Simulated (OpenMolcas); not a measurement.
**Pt²⁺ complex: multiconfigurational calculation**

- system: Pt²⁺ with 6 ligands (Cl; octahedron, 2.61 Å), neutralised by 6 outer point charges of +0.67 e, whose field is part of the energies.
- method: state-averaged SS-CASPT2, IPEA shift 0.25, imaginary shift 0.1 hartree, closed shells 5s 5p of the metal and the valence shells of the ligands correlated, active space 8 electrons in the shell 5d, basis ANO-RCC-VTZP on the metal and ANO-RCC-VDZP on the ligands, DKH2 scalar Hamiltonian, spin-orbit coupling by RASSI with atomic mean-field integrals (OpenMolcas)

**The input**
```
&GATEWAY
Coord
7

Pt 0.0 0.0 0.0
Cl 2.610000 0.000000 0.000000
Cl 0.000000 2.610000 0.000000
Cl -2.610000 0.000000 0.000000
Cl 0.000000 -2.610000 0.000000
Cl 0.000000 0.000000 2.610000
Cl 0.000000 0.000000 -2.610000
Basis=Pt.ANO-RCC-VTZP,Cl.ANO-RCC-VDZP
Group=XYZ
NoMove
AngMom=0.0 0.0 0.0
AMFI
RICD
XField
3 Angstrom 0
5.410000 0.000000 0.000000 0.666667
0.000000 5.410000 0.000000 0.666667
0.000000 0.000000 5.410000 0.666667
&SEWARD
&RASSCF
FileOrb=start.orb
Symmetry=1
Spin=3
nActEl=8 0 0
Inactive=42 46
Ras2=5 0
CIRoot=10 10 1
SDav=10
CIMx=300
Iter=150 100
PrWF=0.3
OrbListing=Nothing
MaxOrb=0
LevShft=1.0
>>> COPY $Project.JobIph JOB001
&RASSCF
FileOrb=start.orb
Symmetry=1
Spin=1
nActEl=8 0 0
Inactive=42 46
Ras2=5 0
CIRoot=15 15 1
SDav=15
CIMx=300
Iter=150 100
PrWF=0.3
OrbListing=Nothing
MaxOrb=0
LevShft=1.0
>>> COPY $Project.JobIph JOB002
&RASSI
NrOfJobIphs=2 10 15
1 2 3 4 5 6 7 8 9 10
1 2 3 4 5 6 7 8 9 10 11 12 13 14 15
IphNames
JOB001
JOB002
EJob
SpinOrbit
DIPRint=1.0
SOCoupling=1000.0
Subsets=2
Property=9
'ANGMOM' 1 'ANGMOM' 2 'ANGMOM' 3 'MLTPL  1' 1 'MLTPL  1' 2 'MLTPL  1' 3
'AMFI' 1 'AMFI' 2 'AMFI' 3
SOProperty=3
'ANGMOM' 1 'ANGMOM' 2 'ANGMOM' 3
>>> COPY JOB001 $Project.JobIph
&CASPT2
Multistate=10 1 2 3 4 5 6 7 8 9 10
NoMult
Frozen=29 31
IPEA=0.25
Imaginary=0.1
MaxIter=60
WThr=0.0 0.3 0.05
PrWF=0.5
NoMix
>>> COPY JOB002 $Project.JobIph
&CASPT2
Multistate=15 1 2 3 4 5 6 7 8 9 10 11 12 13 14 15
NoMult
Frozen=29 31
IPEA=0.25
Imaginary=0.1
MaxIter=60
WThr=0.0 0.3 0.05
PrWF=0.5
NoMix
```

The file start.orb holds starting orbitals from an earlier step. A driver script formed the levels outside the program, from RASSI's spin-orbit matrix and the CASPT2 energies (for multi-state variants, the effective Hamiltonian), averaged over the components of each term or state. The log and the time are those of the CASPT2 step.

Hardware: 1 thread of Arm Neoverse N1, 24 GiB of memory available, shared host.

Run as:
```bash
OMP_NUM_THREADS=1 MOLCAS_MEM=2457 MOLCAS_PROJECT=a pymolcas a.inp > a.log  # once for each step of the input, in one work folder
```

**The program's output (extracts)**
```
--- CASPT2 ---
Orbital specifications:
      -----------------------

      Symmetry species                           1   2
                                                ag  au
      Frozen orbitals                           29  31
      Inactive orbitals                         13  15
      Active orbitals                            5   0
      Secondary orbitals                        49  50
      Deleted orbitals                           0   0
      Number of basis functions                 96  96
Type of calculation                        SS-CASPT2
      Fock operator                              state-specific
      IPEA shift                                 0.25
      Real shift                                 0.00
      Imaginary shift                            0.10
      The input orbitals will be transformed to quasi-canonical
Reference energy:      -21162.9140674680
      E2 (Non-variational):      -1.4873836241
      Shift correction:          -0.0023049382
      E2 (Variational):          -1.4896885624
      Total energy:          -21164.4037560304
      Residual norm:              0.0000002078
      Reference weight:           0.65171
      Contributions to the CASPT2 correlation energy
      Active & Virtual Only:         -0.1796280956
      One Inactive Excited:          -0.2939334607
      Two Inactive Excited:          -1.0138220678
Reference energy:      -21162.8724686177
      E2 (Non-variational):      -1.4769689364
      Shift correction:          -0.0022828326
      E2 (Variational):          -1.4792517689
      Total energy:          -21164.3517203867
      Residual norm:              0.0000001377
      Reference weight:           0.65363
      Contributions to the CASPT2 correlation energy
      Active & Virtual Only:         -0.1755938892
      One Inactive Excited:          -0.2944190022
      Two Inactive Excited:          -1.0069560450
::    CASPT2 Root  1     Total energy: -21164.40375603
::    CASPT2 Root  2     Total energy: -21164.35172039
::    CASPT2 Root  3     Total energy: -21164.35165320
::    CASPT2 Root  4     Total energy: -21164.35146689
::    CASPT2 Root  5     Total energy: -21164.32947133
::    CASPT2 Root  6     Total energy: -21164.32859727
::    CASPT2 Root  7     Total energy: -21164.32863901
::    CASPT2 Root  8     Total energy: -21164.29307690
::    CASPT2 Root  9     Total energy: -21164.29241869
::    CASPT2 Root 10     Total energy: -21164.29247113
--- CASPT2 ---
Orbital specifications:
      -----------------------

      Symmetry species                           1   2
                                                ag  au
      Frozen orbitals                           29  31
      Inactive orbitals                         13  15
      Active orbitals                            5   0
      Secondary orbitals                        49  50
      Deleted orbitals                           0   0
      Number of basis functions                 96  96
Type of calculation                        SS-CASPT2
      Fock operator                              state-specific
      IPEA shift                                 0.25
      Real shift                                 0.00
      Imaginary shift                            0.10
      The input orbitals will be transformed to quasi-canonical
Reference energy:      -21162.8632283698
      E2 (Non-variational):      -1.5097740280
      Shift correction:          -0.0025218520
      E2 (Variational):          -1.5122958800
      Total energy:          -21164.3755242498
      Residual norm:              0.0000006292
      Reference weight:           0.64483
      Contributions to the CASPT2 correlation energy
      Active & Virtual Only:         -0.1828196881
      One Inactive Excited:          -0.3088034269
      Two Inactive Excited:          -1.0181509130
Reference energy:      -21162.8632283694
      E2 (Non-variational):      -1.5096791678
      Shift correction:          -0.0025264960
      E2 (Variational):          -1.5122056638
      Total energy:          -21164.3754340332
      Residual norm:              0.0000006313
      Reference weight:           0.64482
      Contributions to the CASPT2 correlation energy
      Active & Virtual Only:         -0.1827363630
      One Inactive Excited:          -0.3087917041
      Two Inactive Excited:          -1.0181511007
::    CASPT2 Root  1     Total energy: -21164.37552425
::    CASPT2 Root  2     Total energy: -21164.37543403
::    CASPT2 Root  3     Total energy: -21164.34641051
::    CASPT2 Root  4     Total energy: -21164.31945997
::    CASPT2 Root  5     Total energy: -21164.31946003
::    CASPT2 Root  6     Total energy: -21164.31909480
::    CASPT2 Root  7     Total energy: -21164.30624347
::    CASPT2 Root  8     Total energy: -21164.30615532
::    CASPT2 Root  9     Total energy: -21164.30619685
::    CASPT2 Root 10     Total energy: -21164.25380496
::    CASPT2 Root 11     Total energy: -21164.25375960
::    CASPT2 Root 12     Total energy: -21164.25371131
::    CASPT2 Root 13     Total energy: -21164.25375609
::    CASPT2 Root 14     Total energy: -21164.25374109
::    CASPT2 Root 15     Total energy: -21164.19020852
```

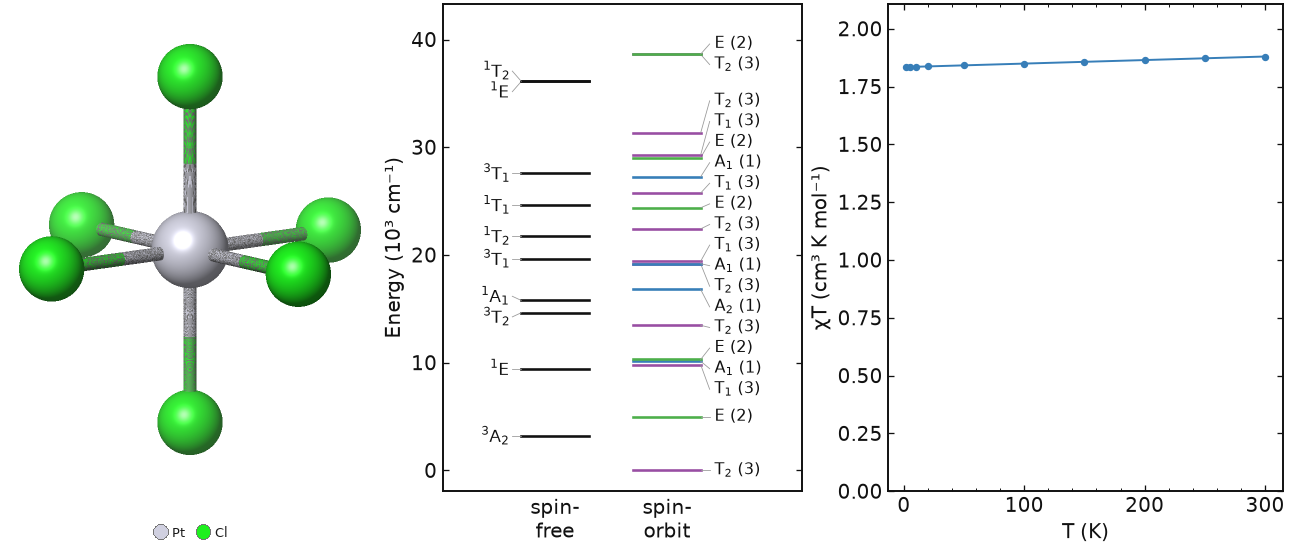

*Pt²⁺ (5d⁸) with 6 ligands, Cl⁻, at 2.61 Å (arrangement: octahedron, Oh), neutralised by outer point charges of +0.67 e, and its levels and susceptibility. Labels give the representation in O, Td, D4 or D3 as the site allows (double group for half-integer spin) where it could be assigned and, in brackets, the degeneracy; spin-free states, where drawn, share the zero of the spin-orbit levels. Powder susceptibility by Van Vleck's formula.*

The ground level is T₂, 3-fold degenerate, 97 % from states of spin multiplicity 3. The next level lies at 4,970 cm⁻¹ (E). The lowest spin-free state is ³A₂; of the same spin there follow at 11,400 cm⁻¹ (³T₂), 16,400 cm⁻¹ (³T₁) and 24,400 cm⁻¹ (³T₁) above it. χT is 1.83 cm³ K mol⁻¹ at 2 K and 1.88 at 300 K, an effective moment of 3.88 μB.

**Summary**

| quantity | value |
| --- | --- |
| outcome | converged |
| energy of the lowest spin-free term | −21164.40376 hartree |
| energy of the lowest spin-orbit level | −21164.41830 hartree |
| CASPT2 correlation energy | −1.4897 hartree |
| largest spread among components of a term | 191.8 cm⁻¹ |
| lowest reference weight | 0.640 |
| wall time | 4.5 min |
| peak memory | 0.59 GiB |

**Notes**

The components of ³T1, which symmetry makes degenerate, are split by 192 cm⁻¹ in CASPT2, and those of 3 more by over 50 cm⁻¹. This is an artefact; the levels of such states rest on averages and are uncertain by about as much. Limits: distances are set from ionic radii, not optimised.
